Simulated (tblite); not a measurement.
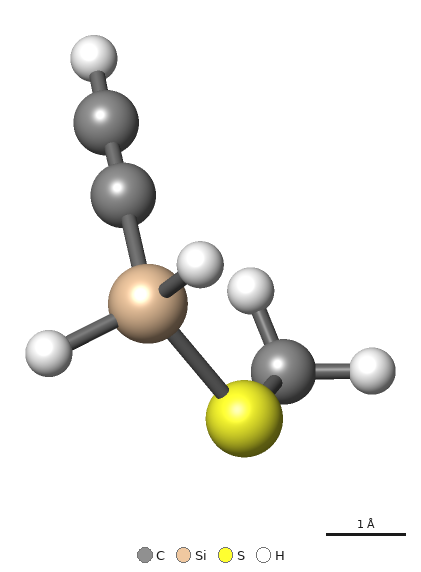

Starting structure of C₃H₆SSi. A ball-and-stick model, seen from a free direction.

The calculation used tblite, GFN2-xTB geometry optimisation, gas phase.

```xyz
11

C     1.8774    1.4279   -0.5274
C     1.4676    0.3758   -0.1117
Si    0.8907   -1.2454    0.5146
S    -1.2687   -1.2263    0.5706
C    -1.9121    0.3093   -0.1465
H     2.2130    2.3585   -0.9211
H     1.4007   -1.4886    1.8727
H     1.3822   -2.3323   -0.3542
H    -1.0121    0.8669   -0.4998
H    -2.5857    0.0231   -1.0076
H    -2.4475    0.9338    0.5844
```

### Predict the outcome.

S4 moves most after the best rigid fit: 0.95 Å. Largest moves by element: S 0.95 Å, H 0.87 Å, C 0.16 Å, Si 0.13 Å. Among the contacts that change: C5–H10 1.130 → 1.086 Å, C5–H9 1.116 → 1.086 Å, Si3–H7 1.471 → 1.452 Å, C2–Si3 1.831 → 1.848 Å. Among the angles between lasting bonds that change: Si3–S4–C5 110.6° → 100.0°, H7–Si3–H8 107.8° → 115.6°, S4–C5–H11 113.0° → 106.9°. Among other motions, groups turn about S4–C5 by about 60°, Si3–S4 by about 50°. The energy falls by 19.4 kJ/mol in 110 geometry steps.

Final geometry:

```xyz
11

C     2.0349    1.4601   -0.4944
C     1.5883    0.4116   -0.1089
Si    0.8042   -1.1473    0.5011
S    -1.1291   -0.6345    1.2996
C    -1.8548    0.2030   -0.1438
H     2.4428    2.3698   -0.8318
H     1.5194   -1.7149    1.6302
H     0.6115   -2.0431   -0.6383
H    -1.2246    1.0392   -0.4318
H    -1.9528   -0.5000   -0.9657
H    -2.8344    0.5587    0.1578
```

The end point in the same view:

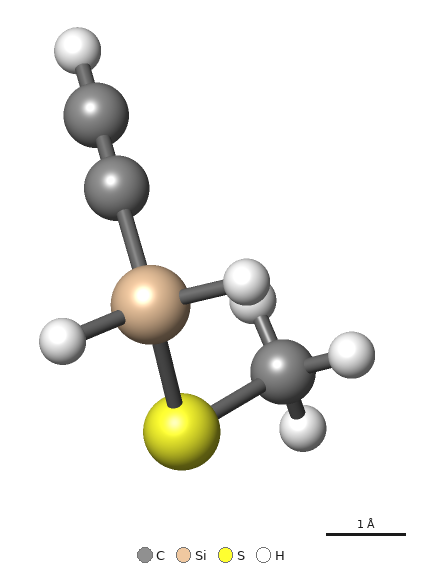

Timing: the GFN2-xTB geometry optimisation behind this (11 atoms in its input) took 1.6 s (wall time) on one thread of Intel Xeon at 2.5 GHz, with a peak memory of 0.18 GiB. The host was shared with other jobs, which can slow a run.
